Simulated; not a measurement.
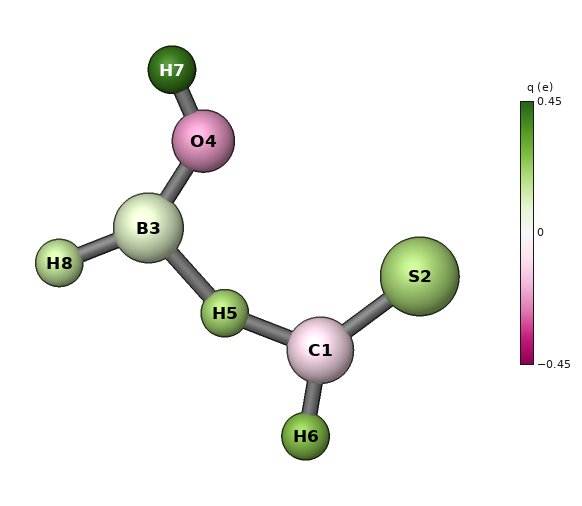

Atoms are coloured by their Mulliken charges. The species has charge +1 and is a spin singlet. The geometry was computed by an optimisation with PBE0-D4/def2-TZVP. No frequency run is at hand to confirm it as a minimum. Level of theory: RKS PBE0-D4/def2-TZVP.

List the Mulliken charges.

```tsv
atom	value (e)
C1	−0.10
S2	0.20
B3	0.10
O4	−0.22
H5	0.21
H6	0.25
H7	0.41
H8	0.15
```

Mulliken values depend strongly on the basis set and can even reverse the polarity of a bond.

Timing: the PBE0-D4/def2-TZVP run behind this (8 atoms in its input) took 27 s of wall time on 2 threads of Arm Neoverse V2. The host was shared with other jobs. The program was a development build.
